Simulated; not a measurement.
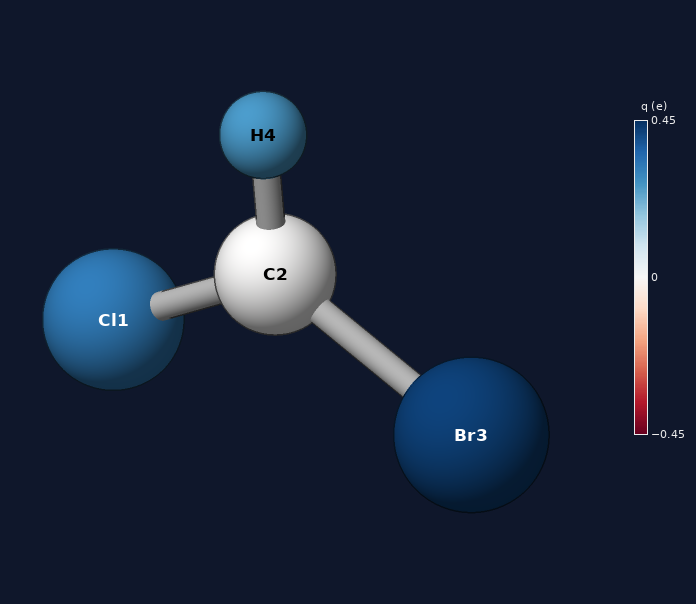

Atoms are coloured by their Mulliken charges. The species has charge +1 and is a spin singlet. The computed structure is the end point of a PBE0-D4/def2-TZVP optimisation. No frequency run is at hand to confirm it as a minimum. Level of theory: RKS PBE0-D4/def2-TZVP.

Give the Mulliken charges atom by atom.

```
atom  value (e)
 Cl1       0.32
  C2       0.00
 Br3       0.42
  H4       0.26
```

Mulliken values depend strongly on the basis set and can even reverse the polarity of a bond.

The PBE0-D4/def2-TZVP run behind this (4 atoms in its input) took 16 s of wall time on 2 threads of Arm Neoverse V1. The host was shared, so the time is rough. The program was a development build.
